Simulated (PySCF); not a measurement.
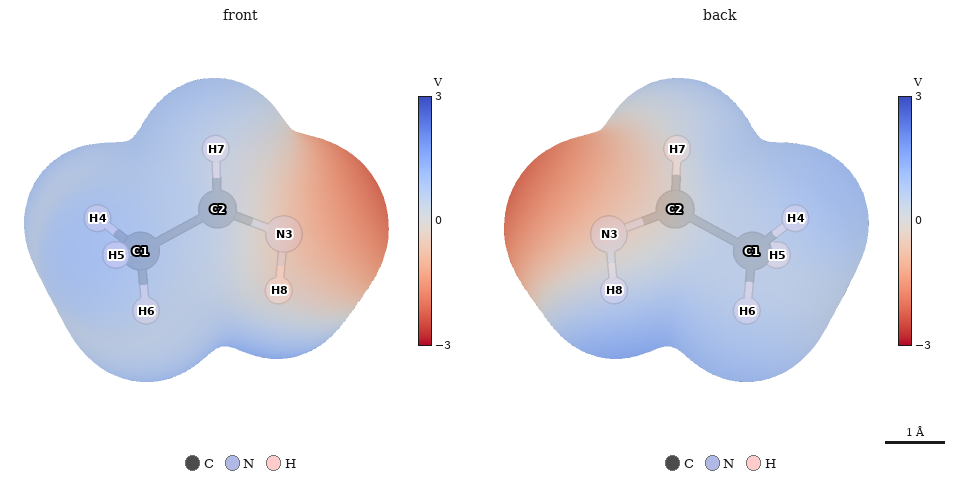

The picture shows: C$_{2}$H$_{5}$N (ethanimine). The electrostatic potential painted on the density surface at 0.002 e/bohr³, seen from the front and from behind; red is negative and blue positive.

Geometry: PBE0-D3(BJ)/def2-SVP.

Level of theory: PySCF, DFT single point, gas phase, functional wB97X.

The calculation's input:

```
{"job": {"kind": "sp", "xc": "wB97X", "basis": "ma-def2-TZVP", "d3": "d3bj", "grid": 2}, "charge": 0, "multiplicity": 1}
C      0.806213    -0.153048     0.050665
C     -0.523544     0.524463    -0.066697
N     -1.673407    -0.005894    -0.105206
H      1.339450     0.200790     0.948374
H      1.443638     0.100123    -0.812488
H      0.702754    -1.247321     0.107077
H     -0.483046     1.628010    -0.126394
H     -1.590128    -1.028622    -0.042535
```

Run with:

```sh
OMP_NUM_THREADS=1 python redox_run.py task.json out
```

Question: Where is the surface potential most negative and most positive?

Answer: The most negative region (about −2.1 V, or −48 kcal/mol for a unit charge) lies over N3, the most positive (about +1.4 V, or +32 kcal/mol for a unit charge) over H8. N3 is a likely acceptor of a hydrogen bond.

Question: What dipole moment does the calculation give?

Answer: Its dipole moment is 2.67 D.

Run time: the PySCF run behind this (8 atoms in its input) took 3.5 s of wall time on one thread of Arm Neoverse V2, with a peak memory of 0.54 GiB. The host was shared, so the time is rough.
